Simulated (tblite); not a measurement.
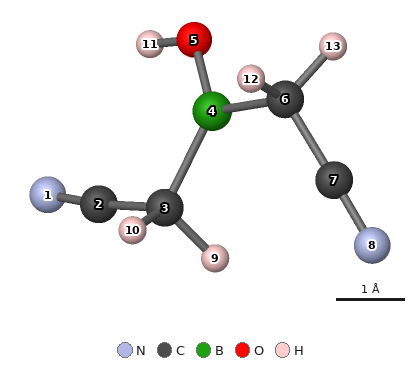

Fig. 1: The input geometry (ball-and-stick view, seen at an oblique angle; atoms are numbered from 1 in the order of the input).

## C₄H₅BN₂O: frequency calculation

- system: C₄H₅BN₂O
- method: GFN2-xTB harmonic vibrations, gas phase (tblite 0.8.0)

It belongs to a series of runs on one base structure; here: H on B replaced by CH2CN.

**The program's output**
```
mode    cm-1     km/mol
  1      22.5     12.31
  2      45.3     10.04
  3      89.3     10.19
  4     128.8      6.17
  5     274.1      1.65
  6     339.8      0.50
  7     356.4      6.53
  8     371.0      0.52
  9     391.6      3.57
 10     484.4      5.39
 11     560.4     16.09
 12     650.2     62.67
 13     716.0      9.87
 14     753.2     70.63
 15     831.4    152.90
 16     904.6     98.71
 17    1007.0     49.26
 18    1010.5     10.18
 19    1062.2     15.31
 20    1073.7     14.60
 21    1101.6    177.25
 22    1202.2     67.72
 23    1212.6    172.98
 24    1352.9    328.79
 25    1400.8      9.94
 26    1404.7     19.12
 27    2400.1    331.40
 28    2410.0    195.62
 29    2950.3      5.46
 30    2956.4      6.32
 31    2975.9      6.64
 32    2985.1      6.41
 33    3543.5     31.53
```

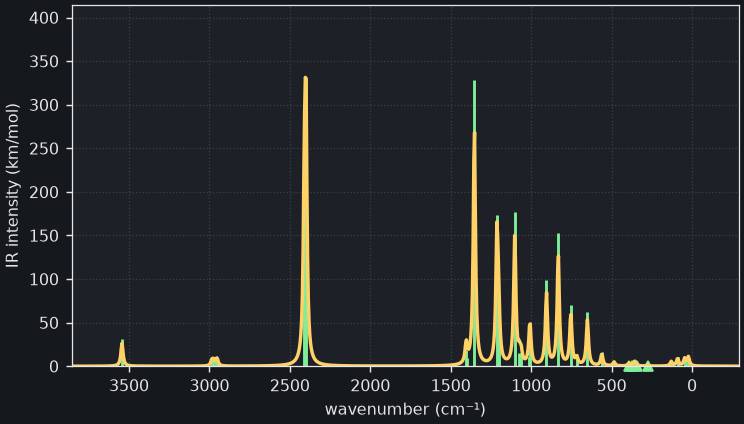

Fig. 2: Harmonic infrared spectrum, unscaled: sticks (degenerate modes added up, dark ones marked on the axis) with a Lorentzian envelope of 16 cm⁻¹ full width, scaled to the tallest stick. 33 modes from 22 to 3544 cm⁻¹, none imaginary. The strongest line is at 2400 cm⁻¹ (331 km/mol).

This output came from the following input.

**Input**
```
{"job": {"kind": "ir", "xc": "GFN2-xTB", "basis": "xTB"}, "charge": 0, "multiplicity": 1}
N     -2.236462    -1.995508     1.269275
C     -2.156718    -1.363427     0.317638
C     -2.009367    -0.476875    -0.798201
B     -1.441609     0.959836    -0.329692
O     -1.193266     1.277912     0.929745
C     -1.139257     2.081082    -1.439129
C     -1.997513     1.990694    -2.585920
N     -2.695611     1.897065    -3.487232
H     -2.979635    -0.354160    -1.288040
H     -1.346215    -0.939013    -1.534161
H     -1.345374     0.624792     1.617790
H     -0.106795     1.974638    -1.786211
H     -1.232045     3.081086    -1.010185
```

The first line tells a small driver script what to run in tblite; the rest is the geometry in Å.

Launch command:
```bash
OMP_NUM_THREADS=1 python <driver script> task.json out
```

**Summary**

```tsv
quantity	value
outcome	converged
total energy	−604.6497 eV
zero-point energy	55.7080 kcal/mol
hardware	1 CPU thread, shared host
wall time	0.99 s
peak memory	0.18 GiB
```

Hardware used: one thread of Intel Xeon at 2.5 GHz. The machine was shared with other jobs.
